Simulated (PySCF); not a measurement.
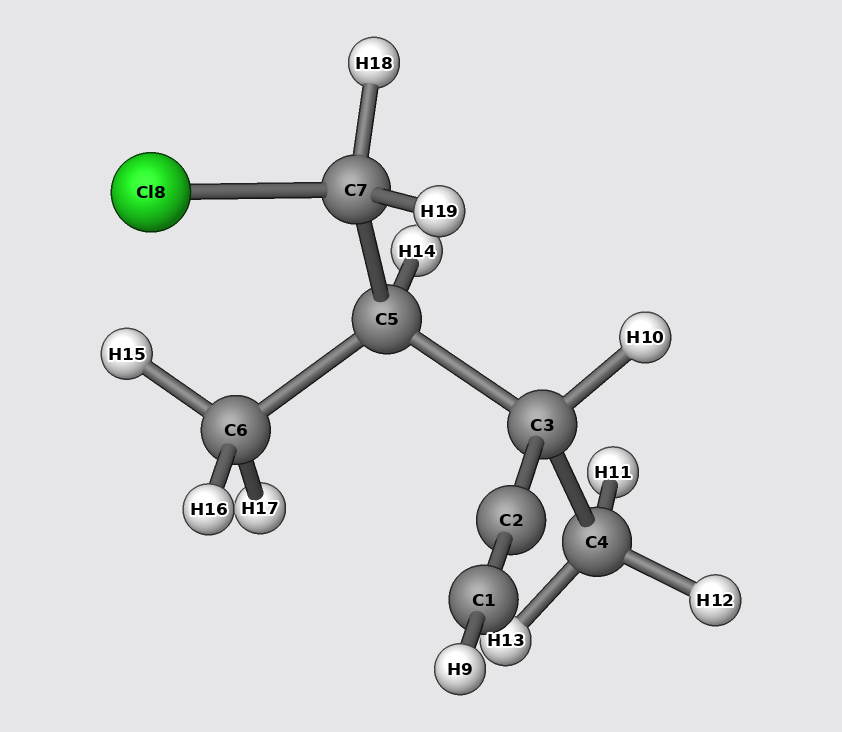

The questions are on isotropic NMR shieldings of the H atoms. Geometry: an image of a reaction path computed with GFN2-xTB, not a minimum. Properties computed with GIAO PBE0/pcSseg-1 NMR shielding, non-relativistic, gas phase (PySCF 2.14.0).

Give the isotropic NMR shieldings of the H atoms atom by atom.

| atom | σ (ppm) |
| --- | --- |
| H9 | 30.24 |
| H10 | 29.33 |
| H11 | 30.91 |
| H12 | 30.22 |
| H13 | 30.33 |
| H14 | 29.91 |
| H15 | 30.32 |
| H16 | 30.20 |
| H17 | 30.80 |
| H18 | 27.79 |
| H19 | 28.00 |

The PBE0/pcSseg-1 NMR shielding run behind this (19 atoms in its input) took 89 s of wall time on one thread (processor not recorded).
